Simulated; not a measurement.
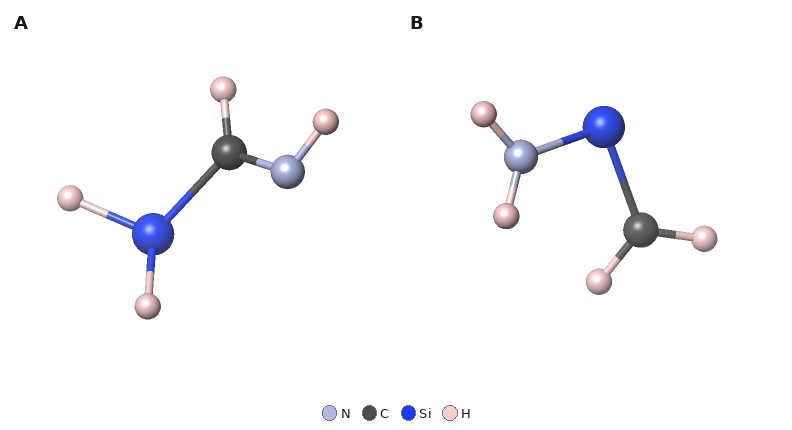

2 stationary structures of one formula. The species is neutral and a spin doublet. Geometries: PBE0-D4/def2-TZVP. Electronic energies: UHF-CCSD(T) (frozen core)/def2-TZVPP, without zero-point energy. No frequency run is at hand to confirm each as a minimum. Each is one conformer, not always the lowest.

**Which is lowest in energy, and by how much?**

B is lowest (C1); A lies 67.1 kJ/mol above it (C1).

The determinant isn't a pure spin state (⟨S²⟩ up to 0.92).

Time and hardware: of two timed runs behind this (CCSD(T)/def2-TZVPP), the shorter took 63 s of wall time and the longer 71 s, on 2 threads of Arm Neoverse V2. Shared hosts; development build.
